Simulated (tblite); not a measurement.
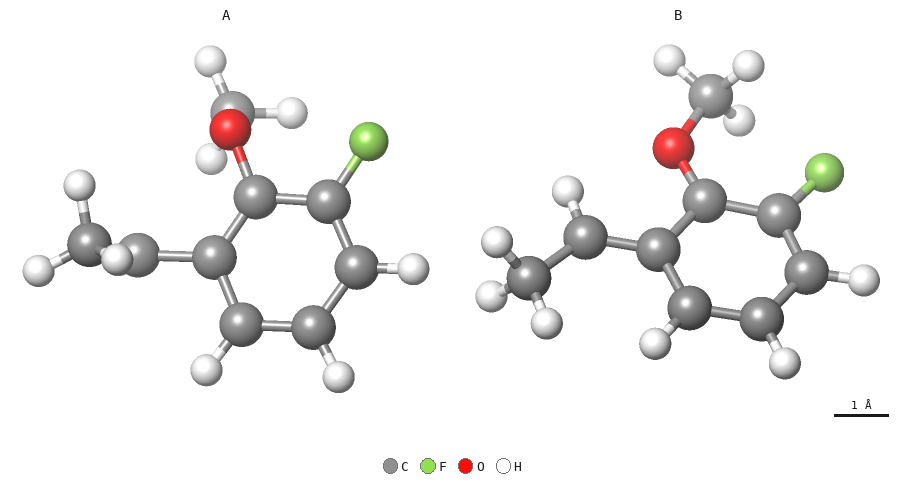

Two geometries of C9H10FO (charge +1), drawn at one scale. One is the start of a relaxation, the other its converged end. The picture is a ball-and-stick view, seen at a tilt.

The calculation used GFN2-xTB geometry optimisation, gas phase in tblite 0.8.0. 

**Which of the two is the end point?**

Structure B is the relaxed one. The atom that moves furthest after the best rigid fit is an H atom (1.63 Å). By element the largest moves are H 1.63 Å, F 1.41 Å, O 0.82 Å, C 0.72 Å. Among the contacts that change: C–C 1.468 → 1.380 Å, C–C 1.372 → 1.458 Å, C–O 1.388 → 1.308 Å, C–C 1.506 → 1.452 Å. Among the angles between lasting bonds that change: C–C–C 114.8° → 128.4°, C–C–O 116.2° → 126.9°, C–O–C 114.6° → 123.8°. Groups turn about C–O by about 90°, C–C by about 85°, C–C by about 25°. The energy falls by 184.4 kJ/mol in 131 geometry steps. The run took 1.2 s on 1 thread of Arm Neoverse V1, on a shared host.
